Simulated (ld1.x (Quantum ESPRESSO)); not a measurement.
# Pseudopotential generation for sulfur: TM, PBEsol

Task: generate the file, and judge it by its errors in other configurations, its logarithmic derivatives, its ghosts and its cutoff.

Program: ld1.x (Quantum ESPRESSO) 7.5. Reference atom: PBEsol, scalar-relativistic, spherical and spin-unpolarised. All values are calculated.

## Step 1: The atom and the settings

Typed settings, in words:

| Quantity | Value |
| --- | --- |
| element | sulfur (S, Z = 16) |
| type | norm-conserving Troullier–Martins (Kleinman–Bylander form) |
| frozen core | [Ne] |
| valence charge | 6 |
| reference configuration | 3s2 3p4 |
| partial waves | 3s (bound): rc 1.05 bohr; 3p (bound): rc 1.70 bohr; 3d channel at 0.25 Ry: rc 1.80 bohr |
| local potential | the d channel |
| core correction | Bessel-smoothed model core inside 0.85 bohr |

## Step 2: Generation

The input, S.in:

```
 &input
   title='S', zed=16., rel=1, dft='PBESOL', iswitch=3,
   config='[Ne] 3s2 3p4 3d-2',
   nld=3, rlderiv=1.95, eminld=-3.0, emaxld=5.0, deld=0.02
 /
 &inputp
   pseudotype=2, tm=.true., lloc=2,
   nlcc=.true., new_core_ps=.true., rcore=0.85,
   file_pseudopw='S.UPF', file_wfcaegen='ae.wfc', file_wfcncgen='nc.wfc', file_beta='beta', file_chi='chi'
 /
3
3S  1  0   2.00   0.00  1.05  1.05  0.0
3P  2  1   4.00   0.00  1.70  1.70  0.0
3D  3  2  -2.00   0.25  1.80  1.80  0.0
 &test
   configts(1)='3s2 3p4'
 /
```

On the command line:

```
$ ld1.x < S.in > S.out
```

Output in S.out (without the banner and most projector matrices):

```text
     Program LD1 v.7.5
     --------------------------- All-electron run ----------------------------

     S
     scalar relativistic calculation

     atomic number is 16.00
     dft =PBESOL   lsd =0 sic =0 latt =0  beta=0.20 tr2=1.0E-14
     Exchange-correlation= PBESOL
                           (   1   4  10   8   0   0   0)
     mesh =1151 r(mesh) =  99.72449 a.u. xmin = -7.00 dx = 0.01250
     1 Ry =  13.60569312 eV, c = 137.03599908

     n l     nl                  e(Ry)          e(Ha)          e(eV)
     1 0     1S 1( 2.00)      -176.5249       -88.2625     -2401.7438
     2 0     2S 1( 2.00)       -15.5260        -7.7630      -211.2416
     2 1     2P 1( 6.00)       -11.4892        -5.7446      -156.3181
     3 0     3S 1( 2.00)        -1.2637        -0.6319       -17.1941
     3 1     3P 1( 4.00)        -0.5129        -0.2564        -6.9783

     final scf error:  7.7E-15 reached in  23 iterations

     Etot =    -796.812305 Ry,    -398.406152 Ha,  -10841.183695 eV

     Ekin =     799.688449 Ry,     399.844224 Ha,   10880.315627 eV
     Encl =   -1901.229872 Ry,    -950.614936 Ha,  -25867.550195 eV
     Eh   =     354.340508 Ry,     177.170254 Ha,    4821.048206 eV
     Exc  =     -49.611389 Ry,     -24.805694 Ha,    -674.997333 eV

     normalization and overlap integrals

     s(1S/1S) =  1.000000  <r> =   0.0970  <r2> =    0.0127  r(max) =   0.0633
     s(2S/2S) =  1.000000  <r> =   0.4797  <r2> =    0.2739  r(max) =   0.3877
     s(2P/2P) =  1.000000  <r> =   0.4429  <r2> =    0.2454  r(max) =   0.3254
     s(3S/3S) =  1.000000  <r> =   1.6958  <r2> =    3.3492  r(max) =   1.4048
     s(3P/3P) =  1.000000  <r> =   2.0704  <r2> =    5.1661  r(max) =   1.6119

     ------------------------ End of All-electron run ------------------------

     --------------------- Generating NC pseudopotential ---------------------

      Generating local pot.: lloc=2, matching radius rcloc =   1.8000

      Computing core charge for nlcc:

       r > 0.85 : true rho core
      Core charge pseudized with two Bessel functions
      Integrated core pseudo-charge :   5.23

      Wfc   3S  rcut= 1.054  Using Troullier-Martins method

      Wfc   3P  rcut= 1.695  Using Troullier-Martins method

     ------------------- End of pseudopotential generation -------------------

     [... the all-electron block is printed once more ...]


     Computing logarithmic derivative in   1.95655
     Computing logarithmic derivative in   1.95655
     Computing the partial wave expansion
     R is outside the sphere for l=    0 j= 0.00
     R is outside the sphere for l=    1 j= 0.00
       no projector for channel:   2

     ---------------------- Testing the pseudopotential ----------------------

     S
     scalar relativistic calculation

     atomic number is 16.00   valence charge is  6.00
     dft =PBESOL   lsd =0 sic =0 latt =0  beta=0.20 tr2=1.0E-14
     mesh =1151 r(mesh) =  99.72449 xmin = -7.00 dx = 0.01250

     n l     nl             e AE (Ry)        e PS (Ry)    De AE-PS (Ry)
     1 0     3S   1( 2.00)       -1.26374       -1.26373       -0.00001
     2 1     3P   1( 4.00)       -0.51289       -0.51290        0.00000

     eps = 2.4E-15  iter =  4

     Etot =    -796.812305 Ry,    -398.406152 Ha,  -10841.183695 eV
     Etotps =   -32.009863 Ry,     -16.004932 Ha,    -435.516379 eV

     Ekin =       7.315085 Ry,       3.657542 Ha,      99.526795 eV
     Encl =     -44.482095 Ry,     -22.241047 Ha,    -605.209730 eV
     Ehrt =      16.776678 Ry,       8.388339 Ha,     228.258332 eV
     Ecxc =     -16.382157 Ry,      -8.191079 Ha,    -222.890601 eV
     (Ecc =     -11.790250 Ry,      -5.895125 Ha,    -160.414528 eV)
     Epseu=       4.762626 Ry,       2.381313 Ha,      64.798825 eV

     ---------------------- End of pseudopotential test ----------------------
```

It took 0.7 s on 1 thread of Neoverse-V2, shared host. This counts the later configuration tests of the new file too.

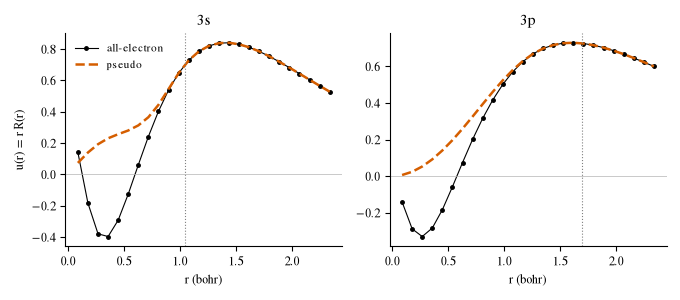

Bound waves of the atom and their pseudo partners (3s, 3p), with the matching radii dotted. The curves join 26 sampled radii.

## Step 3: Transferability test

The input, S.test.in:

```
 &input
   title='S', zed=16., rel=1, dft='PBESOL', iswitch=2,
   config='[Ne] 3s2 3p4 3d-2'
 /
 &test
   file_pseudo='S.UPF', nconf=8,
   configts(1)='3s2 3p4',
   configts(2)='3s2 3p3',
   configts(3)='3s2 3p2',
   configts(4)='3s2 3p1',
   configts(5)='3s1 3p4',
   configts(6)='3s0 3p6',
   configts(7)='3s2 3p4.3',
   configts(8)='3s2 3p0'
 /
```

On the command line:

```
$ ld1.x < S.test.in > S.test.out
```

S.test.out, the pseudopotential blocks:

```text
     ---------------------- Testing the pseudopotential ----------------------

     S
     scalar relativistic calculation

     atomic number is 16.00   valence charge is  6.00
     dft =PBESOL   lsd =0 sic =0 latt =0  beta=0.20 tr2=1.0E-14
     mesh =1151 r(mesh) =  99.72449 xmin = -7.00 dx = 0.01250

     n l     nl             e AE (Ry)        e PS (Ry)    De AE-PS (Ry)
     1 0     3S   1( 2.00)       -1.26374       -1.26373       -0.00001
     2 1     3P   1( 4.00)       -0.51289       -0.51290        0.00000

     eps = 2.4E-15  iter =  4

     Etot =    -796.812305 Ry,    -398.406152 Ha,  -10841.183695 eV
     Etotps =   -32.009864 Ry,     -16.004932 Ha,    -435.516387 eV

     Ekin =       7.315084 Ry,       3.657542 Ha,      99.526784 eV
     Encl =     -44.482094 Ry,     -22.241047 Ha,    -605.209723 eV
     Ehrt =      16.776678 Ry,       8.388339 Ha,     228.258330 eV
     Ecxc =     -16.382157 Ry,      -8.191078 Ha,    -222.890601 eV
     (Ecc =     -11.790250 Ry,      -5.895125 Ha,    -160.414528 eV)
     Epseu=       4.762626 Ry,       2.381313 Ha,      64.798823 eV

     ---------------------- End of pseudopotential test ----------------------

     ---------------------- Testing the pseudopotential ----------------------

     S
     [...]
     n l     nl             e AE (Ry)        e PS (Ry)    De AE-PS (Ry)
     1 0     3S   1( 2.00)       -2.02549       -2.02423       -0.00126
     2 1     3P   1( 3.00)       -1.23152       -1.23059       -0.00093

     eps = 9.9E-15  iter = 11

     Etot =    -795.949928 Ry,    -397.974964 Ha,  -10829.450459 eV
     Etotps =   -31.147774 Ry,     -15.573887 Ha,    -423.787048 eV
     dEtot_ae =       0.862377 Ry
     dEtot_ps =       0.862091 Ry,   Delta E=       0.000286 Ry

     [...]
     ---------------------- End of pseudopotential test ----------------------

     ---------------------- Testing the pseudopotential ----------------------

     S
     [...]
     n l     nl             e AE (Ry)        e PS (Ry)    De AE-PS (Ry)
     1 0     3S   1( 2.00)       -2.88994       -2.88572       -0.00422
     2 1     3P   1( 2.00)       -2.05324       -2.04943       -0.00381

     eps = 9.7E-16  iter =  9

     Etot =    -794.315237 Ry,    -397.157619 Ha,  -10807.209364 eV
     Etotps =   -29.515135 Ry,     -14.757568 Ha,    -401.573870 eV
     dEtot_ae =       2.497067 Ry
     dEtot_ps =       2.494729 Ry,   Delta E=       0.002338 Ry

     [...]
     ---------------------- End of pseudopotential test ----------------------

     ---------------------- Testing the pseudopotential ----------------------

     S
     [...]
     n l     nl             e AE (Ry)        e PS (Ry)    De AE-PS (Ry)
     1 0     3S   1( 2.00)       -3.83436       -3.82482       -0.00954  !
     2 1     3P   1( 1.00)       -2.95719       -2.94734       -0.00985  !

     eps = 9.3E-15  iter =  7

     Etot =    -791.816308 Ry,    -395.908154 Ha,  -10773.209701 eV
     Etotps =   -27.022563 Ry,     -13.511281 Ha,    -367.660697 eV
     dEtot_ae =       4.995996 Ry
     dEtot_ps =       4.987301 Ry,   Delta E=       0.008695 Ry

     [...]
     ---------------------- End of pseudopotential test ----------------------

     ---------------------- Testing the pseudopotential ----------------------

     S
     [...]
     n l     nl             e AE (Ry)        e PS (Ry)    De AE-PS (Ry)
     1 0     3S   1( 1.00)       -2.07407       -2.07345       -0.00061
     2 1     3P   1( 4.00)       -1.27364       -1.27259       -0.00104

     eps = 6.5E-15  iter = 13

     Etot =    -795.152700 Ry,    -397.576350 Ha,  -10818.603624 eV
     Etotps =   -30.350507 Ry,     -15.175254 Ha,    -412.939686 eV
     dEtot_ae =       1.659605 Ry
     dEtot_ps =       1.659357 Ry,   Delta E=       0.000248 Ry

     [...]
     ---------------------- End of pseudopotential test ----------------------

     ---------------------- Testing the pseudopotential ----------------------

     S
     [...]
     n l     nl             e AE (Ry)        e PS (Ry)    De AE-PS (Ry)
     1 0     3S   1( 0.00)       -1.35969       -1.36072        0.00103
     2 1     3P   1( 6.00)       -0.59120       -0.59092       -0.00028

     eps = 3.7E-15  iter = 10

     Etot =    -795.292426 Ry,    -397.646213 Ha,  -10820.504693 eV
     Etotps =   -30.488851 Ry,     -15.244426 Ha,    -414.821955 eV
     dEtot_ae =       1.519879 Ry
     dEtot_ps =       1.521013 Ry,   Delta E=      -0.001134 Ry

     [...]
     ---------------------- End of pseudopotential test ----------------------

     ---------------------- Testing the pseudopotential ----------------------

     S
     [...]
     n l     nl             e AE (Ry)        e PS (Ry)    De AE-PS (Ry)
     1 0     3S   1( 2.00)       -1.06098       -1.06112        0.00014
     2 1     3P   1( 4.30)       -0.32252       -0.32259        0.00007

     eps = 7.3E-15  iter =  7

     Etot =    -796.937269 Ry,    -398.468634 Ha,  -10842.883919 eV
     Etotps =   -32.134851 Ry,     -16.067425 Ha,    -437.216920 eV
     dEtot_ae =      -0.124964 Ry
     dEtot_ps =      -0.124987 Ry,   Delta E=       0.000023 Ry

     [...]
     ---------------------- End of pseudopotential test ----------------------

     ---------------------- Testing the pseudopotential ----------------------

     S
     [...]
     n l     nl             e AE (Ry)        e PS (Ry)    De AE-PS (Ry)
     1 0     3S   1( 2.00)       -4.84003       -4.82232       -0.01770  !
     2 1     3P   1( 0.00)       -3.92563       -3.90499       -0.02065  !

     eps = 6.9E-15  iter =  8

     Etot =    -788.379601 Ry,    -394.189800 Ha,  -10726.450912 eV
     Etotps =   -23.600424 Ry,     -11.800212 Ha,    -321.100127 eV
     dEtot_ae =       8.432704 Ry
     dEtot_ps =       8.409440 Ry,   Delta E=       0.023264 Ry

     [...]
     ---------------------- End of pseudopotential test ----------------------
```

Excitation and ionisation energies from 3s2 3p4, with the error of the potential.

| valence configuration | charge | ΔE all-electron (eV) | error AE − PS (meV) |
| --- | --- | --- | --- |
| 3s2 3p3 | +1 | 11.733 | +3.9 |
| 3s2 3p2 | +2 | 33.974 | +32 |
| 3s2 3p1 | +3 | 67.974 | +118 |
| 3s1 3p4 | +1 | 22.580 | +3.4 |
| 3s0 3p6 | 0 | 20.679 | -15 |
| 3s2 3p4.3 | -0.3 | -1.700 | +0.3 |
| 3s2 3p0 | +4 | 114.733 | +317 |

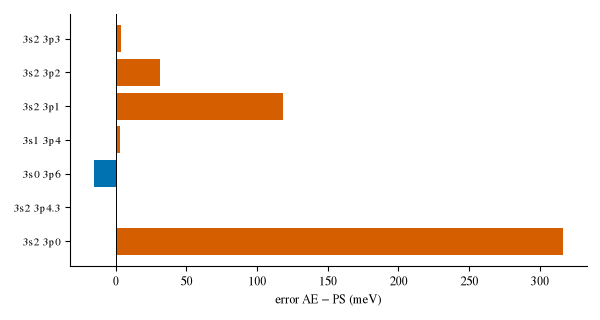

Error of the potential in each test configuration.

## Step 4: Does it scatter like the atom?

Taken from the files of the generation run. The phase is arctan(r·u′/u) with u = r·R, unwrapped, with energies in Ry. A pole is an energy at which the radial function vanishes at the test radius. The pseudo phase is shifted by a multiple of π to meet the all-electron one at the reference energy. Levels narrower than the energy grid can be missing from the poles. The last column is the largest difference on the grid between −1 and +1 Ry.

| channel | radius (bohr) | reference (Ry) | poles AE | poles PS | window around the reference with phases within 0.05 rad (Ry) | largest difference near zero (rad) |
| --- | --- | --- | --- | --- | --- | --- |
| s | 1.96 | -1.26 | 0.66 | 0.54, 3.77 | below 1.6 | 0.019 |
| p | 1.96 | -0.51 | 1.83 | 1.78 | below 4.4 | 0.002 |
| d | 1.96 | 0.25 | 3.09 | 3.20 | the whole range | 0.004 |

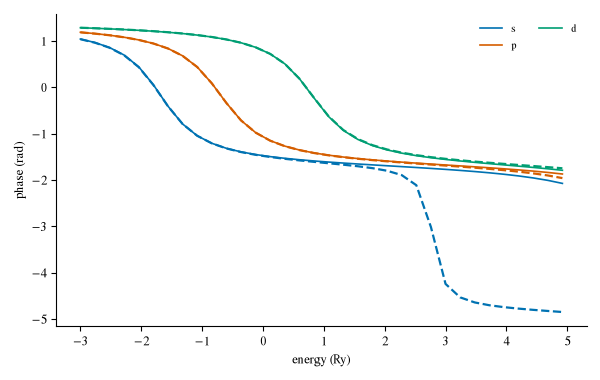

Phases by channel: all-electron solid, pseudo dashed.

## Step 5: Cutoff and ghost test in a Bessel basis

This step uses the generator's waves and projectors in a separate script. Basis: spherical Bessel functions vanishing at 20 bohr, q² up to the cutoff; potential fixed at the reference.

All-electron valence levels (Ry): 3s -1.2637, 3p -0.5129. The lowest levels of each channel (Ry) by cutoff; the last column sums, over occupied levels, occupation times the distance from the level at 400 Ry. A positive value at high cutoff is not a bound level.

```
cutoff (Ry)     s #1     p #1    d #1    f #1  Σ f·Δε (mRy)
          8  -1.0976  -0.4941  0.0714  0.1175         411.0
         21  -1.1973  -0.5123  0.0711  0.1175         138.4
         45  -1.2292  -0.5134  0.0711  0.1175          70.2
         70  -1.2594  -0.5134  0.0711  0.1175           9.8
         80  -1.2598  -0.5134  0.0711  0.1175           8.9
        140  -1.2636  -0.5134  0.0711  0.1175           1.4
        200  -1.2639  -0.5134  0.0711  0.1175           0.6
        260  -1.2641  -0.5134  0.0711  0.1175           0.3
        400  -1.2643  -0.5134  0.0711  0.1175           0.0
```

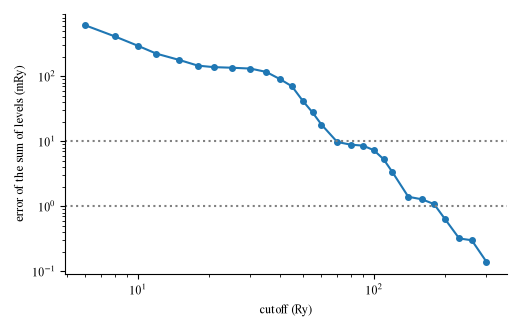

Occupation-weighted error of the valence levels against the cutoff; the dotted lines mark 10 and 1 mRy.

The sum stays within 10 mRy from 70 Ry and within 1 mRy from 200 Ry. The sum leaves out empty levels, which can need more. Ghost test: no level below the all-electron spectrum of its channel (s, p, d, f tested).

## Step 6: Summary of results

```
                                                quantity                  value
               cutoffs for 10 and 1 mRy, occupied levels       70 Ry and 200 Ry
                                            bound ghosts             none found
                            largest test error (AE − PS)  +317 meV, for 3s2 3p0
largest phase difference near zero energy, channels read              0.019 rad
```

By total energies transferability is fair for so large an energy: the largest error is 317 meV on 114.7 eV, for 3s2 3p0. That test lies far up in energy; among those under 40 eV, nearer to bonding, the largest error is 32 meV. By its cutoff, 70 Ry for the looser tolerance, it is of middling hardness. The tighter tolerance needs 200 Ry, and converged work needs a cutoff nearer that. The slowest occupied level is 3s: taken alone it needs 140 Ry to come within 1 mRy, against 25 Ry for 3p. It is free of bound ghosts as far as tested. Near zero energy the phases of the channels with partial waves agree within 0.019 rad. All of this concerns the isolated atom, not yet a solid.
